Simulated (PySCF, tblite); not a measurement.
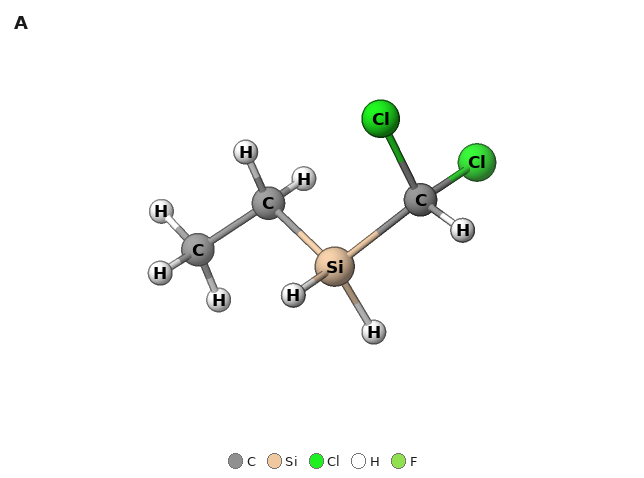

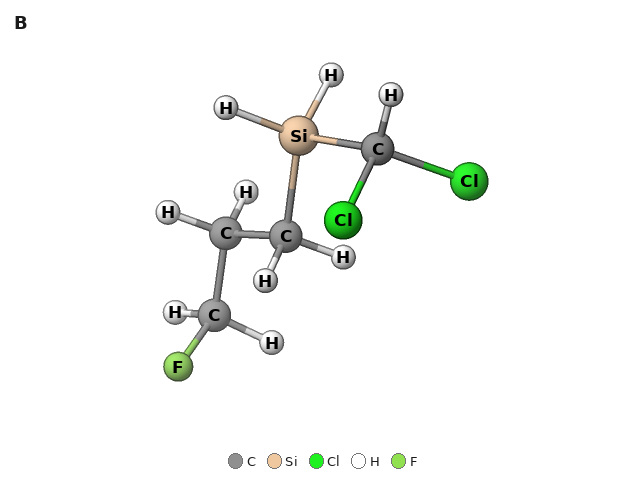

Two related species, optimised with GFN2-xTB; properties computed with PySCF 2.14.0. Both: charge 0, singlet.

**What are A and B?**

A is C3H8Cl2Si (CC[SiH2]C(Cl)Cl), B is C4H9Cl2FSi (FCCC[SiH2]C(Cl)Cl).

Compare them. With PBE0/pcSseg-1: dipole moment (D), HOMO–LUMO gap (eV), HOMO energy (Kohn–Sham orbital) (eV), shielding of Si (ppm), Hirshfeld charge of Si (e), IAO charge of Si (e). With GFN2-xTB: mean Si–C length (Å), mean Si–H length (Å).

```
                            quantity      A      B
                   dipole moment (D)   1.94   2.98
                  HOMO–LUMO gap (eV)   7.84   7.83
HOMO energy (Kohn–Sham orbital) (eV)  −8.06  −8.12
               shielding of Si (ppm)  375.1  376.1
          Hirshfeld charge of Si (e)   0.33   0.33
                IAO charge of Si (e)   0.77   0.77
                mean Si–C length (Å)  1.912  1.911
                mean Si–H length (Å)  1.465  1.465
```

Each is one conformer, and GFN2-xTB frequency runs at these geometries show minima.

The geometry is semi-empirical. Around Si such bond lengths and angles can be off by a tenth of an ångström or more and by several degrees, and values that hang on the shape move with them.

Wall time of the runs with 14 to 17 atoms in the input: PBE0/pcSseg-1 NMR shielding in PySCF (2 runs), 37 to 67 s each. They ran on one thread of Arm Neoverse N1. Each time covers all that its run computed. The hosts were shared with other jobs.
